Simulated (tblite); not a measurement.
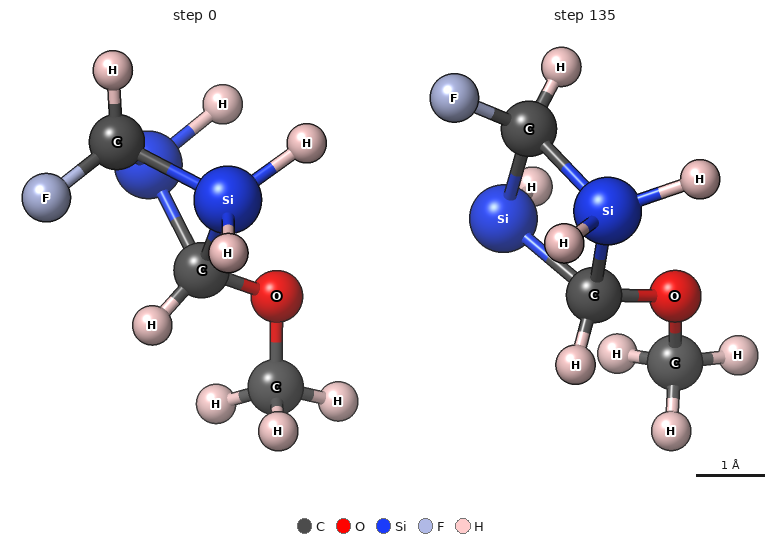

The structure of C$_{3}$H$_{8}$FOSi$_{2}$ (multiplicity 2) before (left) and after (right) a relaxation, at one scale.

Style: ball-and-stick. Shown from a free direction.

Method: tblite, GFN2-xTB geometry optimisation, gas phase. 

Summarise the run.

Answer. The atom that moves furthest after the best rigid fit is an H atom (1.81 Å). Largest moves by element: H 1.81 Å, F 1.50 Å, Si 0.97 Å, C 0.57 Å, O 0.41 Å. Some distances before and after: C–Si 1.857 → 1.954 Å, C–Si 1.891 → 1.936 Å, C–O 1.381 → 1.426 Å, C–H 1.114 → 1.089 Å. Bond angles that change, for instance: F–C–H 116.7° → 104.5°, Si–C–Si 85.0° → 92.5°, F–C–Si 108.3° → 114.5°. Among other motions, torsion angles change about C–O by about 45°. The energy falls by 18.7 kcal/mol in 135 geometry steps. Cost: 0.82 s on 1 thread of Arm Neoverse V2, with other jobs on the host.
